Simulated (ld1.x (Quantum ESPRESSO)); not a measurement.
**An ultrasoft potential for Gd, from input to tests**

Task: generate the file, and judge it by its errors in other configurations, its logarithmic derivatives, its ghosts and its cutoff.

Program: ld1.x (Quantum ESPRESSO) 7.5. Reference atom: PBE, scalar-relativistic, spherical and spin-unpolarised. All values are calculated.

## (1) Settings

Typed settings, in words:

```json
{
 "element": "gadolinium (Gd, Z = 64)",
 "type": "ultrasoft",
 "frozen core": "[Kr]",
 "valence charge": "28",
 "reference configuration": "4d10 4f7 5s2 5p6 5d1 6s2 6p0",
 "partial waves": "5s (bound): rcut 1.70, rcutus 1.85 bohr; 6s (bound): rcut 1.70, rcutus 1.85 bohr; 5p (bound): rcut 2.05, rcutus 2.35 bohr; 6p (bound, empty): rcut 2.05, rcutus 2.35 bohr; 4d (bound): rcut 0.90, rcutus 1.00 bohr; 5d (bound): rcut 0.90, rcutus 1.00 bohr; 4f (bound): rcut 0.95, rcutus 1.35 bohr; 4f channel at 2.2 Ry: rcut 0.95, rcutus 1.35 bohr",
 "local potential": "all-electron potential smoothed inside 1.45 bohr (lloc = -1)",
 "core correction": "Bessel-smoothed model core inside 0.65 bohr",
 "augmentation charge": "PSQ, inside the norm-conserving radii"
}
```

The nodes and maxima of the atom's own shells, from an earlier all-electron run, set the scale for the radii.

All-electron outer shells of the reference configuration (PBE, scalar-relativistic, ld1.x):

```tsv
shell	level (eV)	outermost node (bohr)	outermost maximum (bohr)
4s	-369.44	0.29	0.52
4p	-276.39	0.29	0.54
4d	-147.72	0.27	0.56
5s	-49.74	0.65	1.20
5p	-27.26	0.70	1.35
4f	-8.70	–	0.56
6s	-4.13	1.60	3.37
5d	-2.53	0.79	1.95
6p	-1.33	1.93	4.55
```

## (2) Generation

File Gd.in:

```
 &input
   title='Gd', zed=64., rel=1, dft='PBE', iswitch=3,
   config='[Xe] 4f7 5d1 6s2 6p0',
   nld=4, rlderiv=2.55, eminld=-13.0, emaxld=5.0, deld=0.04
 /
 &inputp
   pseudotype=3, tm=.true., lloc=-1, rcloc=1.45,
   nlcc=.true., new_core_ps=.true., rcore=0.65,
   which_augfun='PSQ', rmatch_augfun_nc=.true.,
   file_pseudopw='Gd.UPF', file_wfcaegen='ae.wfc', file_wfcncgen='nc.wfc', file_beta='beta', file_chi='chi', file_wfcusgen='us.wfc'
 /
8
5S  1  0   2.00   0.00  1.70  1.85  0.0
6S  2  0   2.00   0.00  1.70  1.85  0.0
5P  2  1   6.00   0.00  2.05  2.35  0.0
6P  3  1   0.00   0.00  2.05  2.35  0.0
4D  3  2  10.00   0.00  0.90  1.00  0.0
5D  4  2   1.00   0.00  0.90  1.00  0.0
4F  4  3   7.00   0.00  0.95  1.35  0.0
4F  4  3   0.00   2.20  0.95  1.35  0.0
 &test
   configts(1)='4d10 4f7 5s2 5p6 5d1 6s2 6p0'
 /
```

Started as:

```console
$ ld1.x < Gd.in > Gd.out
```

The output, Gd.out (without the banner and most projector matrices):

```text
     Program LD1 v.7.5
     --------------------------- All-electron run ----------------------------

     Gd
     scalar relativistic calculation

     atomic number is 64.00
     dft =PBE   lsd =0 sic =0 latt =0  beta=0.20 tr2=1.0E-14
     Exchange-correlation= PBE
                           (   1   4   3   4   0   0   0)
     mesh =1263 r(mesh) = 101.10069 a.u. xmin = -7.00 dx = 0.01250
     1 Ry =  13.60569312 eV, c = 137.03599908

     n l     nl                  e(Ry)          e(Ha)          e(eV)
     1 0     1S 1( 2.00)     -3682.6465     -1841.3232    -50104.9578
     2 0     2S 1( 2.00)      -608.0523      -304.0261     -8272.9725
     2 1     2P 1( 6.00)      -541.0631      -270.5315     -7361.5380
     3 0     3S 1( 2.00)      -134.8010       -67.4005     -1834.0609
     3 1     3P 1( 6.00)      -114.0520       -57.0260     -1551.7563
     4 0     4S 1( 2.00)       -27.1531       -13.5766      -369.4372
     4 1     4P 1( 6.00)       -20.3145       -10.1572      -276.3922
     3 2     3D 1(10.00)       -86.6770       -43.3385     -1179.3013
     5 0     5S 1( 2.00)        -3.6558        -1.8279       -49.7402
     5 1     5P 1( 6.00)        -2.0039        -1.0019       -27.2641
     4 2     4D 1(10.00)       -10.8571        -5.4285      -147.7178
     4 3     4F 1( 7.00)        -0.6392        -0.3196        -8.6969
     5 2     5D 1( 1.00)        -0.1862        -0.0931        -2.5327
     6 0     6S 1( 2.00)        -0.3032        -0.1516        -4.1258
     6 1     6P 1( 0.00)        -0.0980        -0.0490        -1.3329

     final scf error:  4.0E-15 reached in  34 iterations

     Etot =  -22542.247590 Ry,  -11271.123795 Ha, -306702.903007 eV

     Ekin =   24207.990307 Ry,   12103.995153 Ha,  329366.487240 eV
     Encl =  -54990.239645 Ry,  -27495.119823 Ha, -748180.325376 eV
     Eh   =    8737.032733 Ry,    4368.516366 Ha,  118873.386168 eV
     Exc  =    -497.030984 Ry,    -248.515492 Ha,   -6762.451039 eV

     normalization and overlap integrals

     s(1S/1S) =  1.000000  <r> =   0.0219  <r2> =    0.0007  r(max) =   0.0140
     s(2S/2S) =  1.000000  <r> =   0.0933  <r2> =    0.0103  r(max) =   0.0794
     s(2P/2P) =  1.000000  <r> =   0.0824  <r2> =    0.0083  r(max) =   0.0642
     s(3S/3S) =  1.000000  <r> =   0.2444  <r2> =    0.0682  r(max) =   0.2239
     s(3P/3P) =  1.000000  <r> =   0.2430  <r2> =    0.0684  r(max) =   0.2212
     s(4S/4S) =  1.000000  <r> =   0.5528  <r2> =    0.3448  r(max) =   0.5174
     s(4P/4P) =  1.000000  <r> =   0.5851  <r2> =    0.3893  r(max) =   0.5372
     s(3D/3D) =  1.000000  <r> =   0.2212  <r2> =    0.0575  r(max) =   0.1811
     s(5S/5S) =  1.000000  <r> =   1.3324  <r2> =    1.9970  r(max) =   1.1956
     s(5P/5P) =  1.000000  <r> =   1.5609  <r2> =    2.7695  r(max) =   1.3547
     s(4D/4D) =  1.000000  <r> =   0.6359  <r2> =    0.4690  r(max) =   0.5577
     s(4F/4F) =  1.000000  <r> =   0.8661  <r2> =    0.9898  r(max) =   0.5647
     s(5D/5D) =  1.000000  <r> =   2.8481  <r2> =   10.0759  r(max) =   1.9467
     s(6S/6S) =  1.000000  <r> =   3.9903  <r2> =   18.1072  r(max) =   3.3741
     s(6P/6P) =  1.000000  <r> =   5.6409  <r2> =   36.7719  r(max) =   4.5545

     ------------------------ End of All-electron run ------------------------

     --------------------- Generating US pseudopotential ---------------------

      Generating local potential from pseudized AE potential:
      Matching radius rcloc =   1.4500

      Local pseudo, rcloc= 1.442 Estimated cut-off energy=    11.96 Ry

      Computing core charge for nlcc:

       r > 0.66 : true rho core
      Core charge pseudized with two Bessel functions
      Integrated core pseudo-charge :  13.02
      Wfc-us  5S rcutus= 1.852  Estimated cut-off energy=    15.47 Ry
      Wfc-us  6S rcutus= 1.852  Estimated cut-off energy=    29.18 Ry
      Wfc-us  5P rcutus= 2.378  Estimated cut-off energy=    15.02 Ry
      Wfc-us  6P rcutus= 2.378  Estimated cut-off energy=    27.42 Ry
      Wfc-us  4D rcutus= 0.991  Estimated cut-off energy=   123.56 Ry
      Wfc-us  5D rcutus= 0.991  Estimated cut-off energy=   215.24 Ry
      Wfc-us  4F rcutus= 1.338  Estimated cut-off energy=    88.88 Ry
      Wfc-us  4F rcutus= 1.338  Estimated cut-off energy=   150.24 Ry

     Q pseudized with Bessel functions
     Expected ecutrho=     614.5733 due to l1=  3   l2=  3

     ------------------- End of pseudopotential generation -------------------

     [... the all-electron block is printed once more ...]


     Computing logarithmic derivative in   2.54692
     Computing logarithmic derivative in   2.54692
     Computing the partial wave expansion
     R is outside the sphere for l=    0 j= 0.00
     R is outside the sphere for l=    0 j= 0.00
     R is outside the sphere for l=    1 j= 0.00
     R is outside the sphere for l=    1 j= 0.00
     R is outside the sphere for l=    2 j= 0.00
     R is outside the sphere for l=    2 j= 0.00
     R is outside the sphere for l=    3 j= 0.00
     R is outside the sphere for l=    3 j= 0.00

     ---------------------- Testing the pseudopotential ----------------------

     Gd
     scalar relativistic calculation

     atomic number is 64.00   valence charge is 28.00
     dft =PBE   lsd =0 sic =0 latt =0  beta=0.20 tr2=1.0E-14
     mesh =1263 r(mesh) = 101.10069 xmin = -7.00 dx = 0.01250

     n l     nl             e AE (Ry)        e PS (Ry)    De AE-PS (Ry)
     3 2     4D   1(10.00)      -10.85706      -10.85688       -0.00017
     4 3     4F   1( 7.00)       -0.63921       -0.63907       -0.00013
     1 0     5S   1( 2.00)       -3.65584       -3.65578       -0.00006
     2 1     5P   1( 6.00)       -2.00387       -2.00383       -0.00005
     4 2     5D   1( 1.00)       -0.18615       -0.18611       -0.00004
     2 0     6S   1( 2.00)       -0.30324       -0.30323       -0.00001
     3 1     6P   1( 0.00)       -0.09796       -0.09796       -0.00000

     eps = 4.8E-15  iter =  8

     Etot =  -22542.247590 Ry,  -11271.123795 Ha, -306702.903007 eV
     Etotps =  -825.676519 Ry,    -412.838260 Ha,  -11233.901342 eV

     Ekin =     230.415938 Ry,     115.207969 Ha,    3134.968547 eV
     Encl =   -1599.598096 Ry,    -799.799048 Ha,  -21763.640819 eV
     Ehrt =     660.949494 Ry,     330.474747 Ha,    8992.675989 eV
     Ecxc =    -115.209354 Ry,     -57.604677 Ha,   -1567.503113 eV
     (Ecc =     -42.246088 Ry,     -21.123044 Ha,    -574.787315 eV)
     Epseu=      -2.234502 Ry,      -1.117251 Ha,     -30.401947 eV

     ---------------------- End of pseudopotential test ----------------------
```

Wall time 1.6 s (1 thread of Neoverse-V2, shared host). This counts the later configuration tests of the new file too.

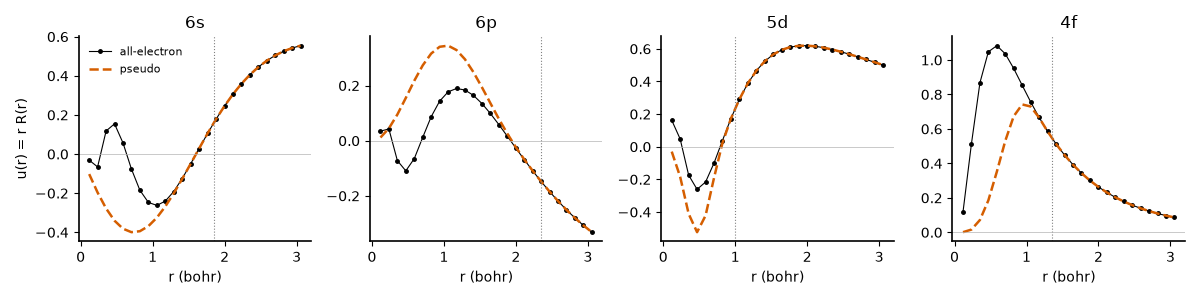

Bound waves of the atom and their pseudo partners (6s, 6p, 5d, 4f), with the matching radii dotted. The curves join 26 sampled radii, too few to resolve the innermost nodes.

## (3) Testing the new file in other configurations

File Gd.test.in:

```
 &input
   title='Gd', zed=64., rel=1, dft='PBE', iswitch=2,
   config='[Xe] 4f7 5d1 6s2 6p0'
 /
 &test
   file_pseudo='Gd.UPF', nconf=8,
   configts(1)='4d10 4f7 5s2 5p6 5d1 6s2 6p0',
   configts(2)='4d10 4f7 5s2 5p6 5d1 6s1 6p0',
   configts(3)='4d10 4f7 5s2 5p6 5d1 6s0 6p0',
   configts(4)='4d10 4f7 5s2 5p6 5d0 6s0 6p0',
   configts(5)='4d10 4f7 5s2 5p6 5d1 6s0 6p1',
   configts(6)='4d10 4f8 5s2 5p6 5d0 6s1 6p0',
   configts(7)='4d10 4f8 5s2 5p6 5d0 6s2 6p0',
   configts(8)='4d10 4f7 5s2 5p6 5d1 6s0 6p2'
 /
```

Started as:

```console
$ ld1.x < Gd.test.in > Gd.test.out
```

Gd.test.out, the pseudopotential blocks, cut to the lines that bear on the results:

```text
     ---------------------- Testing the pseudopotential ----------------------

     Gd
     scalar relativistic calculation

     atomic number is 64.00   valence charge is 28.00
     dft =PBE   lsd =0 sic =0 latt =0  beta=0.20 tr2=1.0E-14
     mesh =1263 r(mesh) = 101.10069 xmin = -7.00 dx = 0.01250

     n l     nl             e AE (Ry)        e PS (Ry)    De AE-PS (Ry)
     3 2     4D   1(10.00)      -10.85706      -10.85688       -0.00017
     4 3     4F   1( 7.00)       -0.63921       -0.63907       -0.00013
     1 0     5S   1( 2.00)       -3.65584       -3.65578       -0.00006
     2 1     5P   1( 6.00)       -2.00387       -2.00383       -0.00005
     4 2     5D   1( 1.00)       -0.18615       -0.18611       -0.00004
     2 0     6S   1( 2.00)       -0.30324       -0.30323       -0.00001
     3 1     6P   1( 0.00)       -0.09796       -0.09796       -0.00000

     eps = 3.6E-15  iter =  8

     Etot =  -22542.247590 Ry,  -11271.123795 Ha, -306702.903008 eV
     Etotps =  -825.676520 Ry,    -412.838260 Ha,  -11233.901345 eV

     Ekin =     230.415938 Ry,     115.207969 Ha,    3134.968540 eV
     Encl =   -1599.598097 Ry,    -799.799048 Ha,  -21763.640822 eV
     Ehrt =     660.949494 Ry,     330.474747 Ha,    8992.675991 eV
     Ecxc =    -115.209354 Ry,     -57.604677 Ha,   -1567.503113 eV
     (Ecc =     -42.246088 Ry,     -21.123044 Ha,    -574.787315 eV)
     Epseu=      -2.234501 Ry,      -1.117251 Ha,     -30.401941 eV

     ---------------------- End of pseudopotential test ----------------------

     ---------------------- Testing the pseudopotential ----------------------

     Gd
     [...]
     n l     nl             e AE (Ry)        e PS (Ry)    De AE-PS (Ry)
     3 2     4D   1(10.00)      -11.32290      -11.32358        0.00068
     4 3     4F   1( 7.00)       -1.10470       -1.10502        0.00033
     1 0     5S   1( 2.00)       -4.12176       -4.12184        0.00008
     2 1     5P   1( 6.00)       -2.46922       -2.46925        0.00003
     4 2     5D   1( 1.00)       -0.61762       -0.61738       -0.00024
     2 0     6S   1( 1.00)       -0.68174       -0.68176        0.00002
     3 1     6P   1( 0.00)       -0.42135       -0.42132       -0.00003

     eps = 5.1E-15  iter = 13

     Etot =  -22541.759205 Ry,  -11270.879602 Ha, -306696.258189 eV
     Etotps =  -825.187986 Ry,    -412.593993 Ha,  -11227.254510 eV
     dEtot_ae =       0.488385 Ry
     dEtot_ps =       0.488533 Ry,   Delta E=      -0.000148 Ry

     [...]
     ---------------------- End of pseudopotential test ----------------------
```

6 tests gave no usable energy difference (4d10 4f7 5s2 5p6 5d1 6s0 6p0; 4d10 4f7 5s2 5p6 5d0 6s0 6p0; 4d10 4f7 5s2 5p6 5d1 6s0 6p1; 4d10 4f8 5s2 5p6 5d0 6s1 6p0; others); the test run stopped with "negative rho".

Excitation and ionisation energies from 4d10 4f7 5s2 5p6 5d1 6s2 6p0, with the error of the potential.

| valence configuration | charge | ΔE all-electron (eV) | error AE − PS (meV) |
| --- | --- | --- | --- |
| 4d10 4f7 5s2 5p6 5d1 6s1 6p0 | +1 | 6.645 | -2.0 |

## (4) Logarithmic derivatives

Taken from the files of the generation run. The phase is arctan(r·u′/u) with u = r·R, unwrapped, with energies in Ry. A pole is an energy at which the radial function vanishes at the test radius. The pseudo phase is shifted by a multiple of π to meet the all-electron one at the reference energy. Levels narrower than the energy grid can be missing from the poles. Left out: p, where the overlap operator is not positive , so their phases aren't trusted. The last column is the largest difference on the grid between −1 and +1 Ry.

```tsv
channel	radius (bohr)	reference (Ry)	poles AE	poles PS	window around the reference with phases within 0.05 rad (Ry)	largest difference near zero (rad)
s	2.55	-0.30	-3.50, 4.42	-3.50, 1.70, 4.57	below 1.4	0.023
d	2.55	-0.19	-10.86, 1.12	-10.86, 1.12	the whole range	0.000
f	2.55	-0.64	-0.58, 4.53	-0.58, 4.53	the whole range	0.000
```

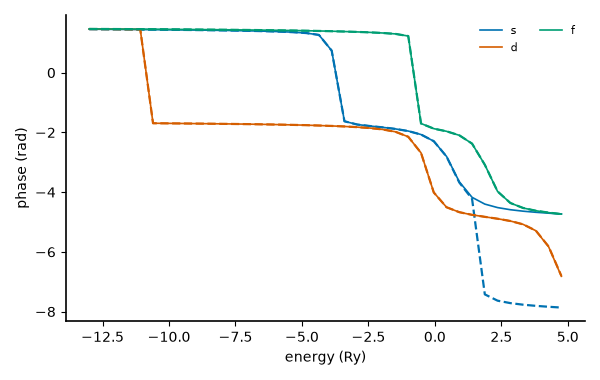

Phases by channel: all-electron solid, pseudo dashed.

## (5) Cutoff and ghost test in a Bessel basis

A separate test, outside the generator: the pseudo-atom's Hamiltonian at the reference potential is diagonalised in spherical Bessel functions j_l(qr) that vanish at 20 bohr, with q² up to the cutoff.

No cutoffs are read. The overlap operator is not positive in p (lowest eigenvalue -0.126), so the test is not defined there. The ghost test is not conclusive.

## (6) Summary of results

| quantity | value |
| --- | --- |
| cutoffs | not determined |
| bound ghosts | not determined |
| largest test error (AE − PS) | -2.0 meV, for 4d10 4f7 5s2 5p6 5d1 6s1 6p0 (6 tests unsolved) |
| largest phase difference near zero energy, channels read | 0.023 rad |
| lowest eigenvalue of the overlap (Bessel basis) | -0.126 (p) |
| density cutoff estimated by the generator | 615 Ry |

**Reading.** The overlap operator is not positive definite in p, so a plane-wave run would break down once the basis is large enough. The worst unpolarised test, 4d10 4f7 5s2 5p6 5d1 6s1 6p0, is off by 2.0 meV on 6.6 eV; by total energies transferability rates as very good where solved. The test run broke off, so later configurations gave nothing; the verdict rests on few tests. No cutoffs are read. Ghosts could not be judged. Near zero energy the phases of the channels with partial waves that could be evaluated agree within 0.023 rad. The pseudo curves have a pole with no partner nearby in the atom's: s at 1.70 Ry. At positive energy that is a spurious or a displaced resonance.
